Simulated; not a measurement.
# Is the response still linear at 0.3 V/Å? 1T-MgBr2 6 layers, AA

The dipole of a slab grows in proportion to a weak field along its normal. Does the weak-field slope carry to a strong field?

How it was computed: unnamed code, plane waves with PAW datasets (the program's set soft_2), PBE-D3(BJ); atoms held at their relaxed places, 18 Å of vacuum, dipole correction, cell area 12.64 Å², 12×12 k-points, smearing 0.02585 eV. Without field the slab has a gap of 4.47 eV.

```tsv
run	field (V/Å)	dipole (e·Å)
run 1	−0.10	−0.18163
run 2	0.00	0.00000
run 3	0.10	0.18163
run 4	0.30	?
```

Q: Estimate the withheld value from the rows shown.

A least-squares line through the 3 rows shown has slope 1.816300 and intercept 0.000000; no row lies more than 0.00001 e·Å off it. A perfect conductor with that slope would be 180.95 × 1.81630 / 12.64 = 26.00 Å thick. At 0.30 it gives 1.816300 × 0.30 + 0.000000 = 0.54489 e·Å, beyond the rows fitted. Rounding and scatter of the rows alone allow about ±0.00001 e·Å there.

The run itself gives 0.54506 e·Å: a miss of +0.00017 e·Å. That is under 1 % of the induced dipole, so the response is still linear.

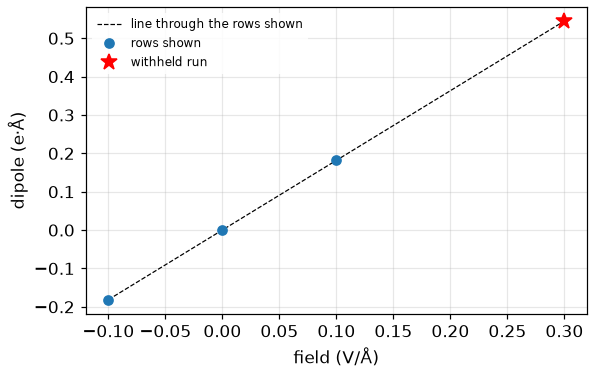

The fit and the withheld run.

**Limits.** Ions are held, so this is the electronic response. Of the series that stay linear within 1 %, this collection keeps about one in seven, and it keeps all that bend.

Measured cost of this study's runs, whether or not they are used above (PBE-D3(BJ), MgBr2, 18 atoms, k-mesh 12×12×1, cutoff 420 eV), all on 4 threads of Arm Neoverse V1, shared host:

| run | runs | wall time |
| --- | --- | --- |
| cell relaxation | 1 | 8 min |
| SCF, bands and DOS | 1 | 1.8 min |
| SCF and bands | 4 | 1.8 to 2 min each |

[Logs are printed without paths, hosts, clocks, repeated set-up lines and the standing remarks that a program may print on its own settings, such as how far it seeks lower states.]
